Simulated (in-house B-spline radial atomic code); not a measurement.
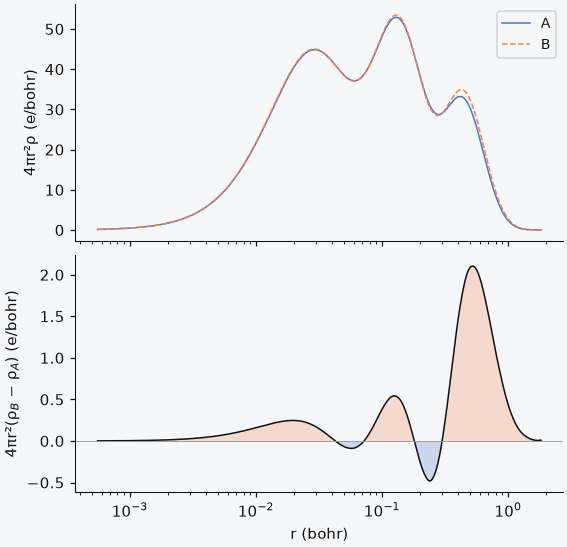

Two charge states of krypton were computed: Kr¹¹⁺ in [Ne] 3s1 3p6 3d8 (open shells shared over both j by 2j + 1); Kr¹⁰⁺ in [Ar] 3d8 (open shells shared over both j by 2j + 1). Computed with an in-house B-spline radial code: Dirac-Hartree-Fock, average of configuration, Fermi nucleus, basis-set limit.

The plot shows both radial densities and the radial density of run B less that of run A; on the logarithmic r axis, areas aren't charges.

Assign A and B and describe the change of the density.

Answer. A is Kr¹¹⁺ in [Ne] 3s1 3p6 3d8 (open shells shared over both j by 2j + 1); B is Kr¹⁰⁺ in [Ar] 3d8 (open shells shared over both j by 2j + 1). B holds 1.0 electrons more than A where the difference is positive (most at r = 0.52 bohr) and 0.039 electrons fewer where it is negative (most at r = 0.24 bohr), a net change of +1. The energy of B less that of A is −511.2 eV.

Of two timed runs behind this, the shorter took 0.62 s of wall time and the longer 0.64 s, on one thread (processor not recorded).
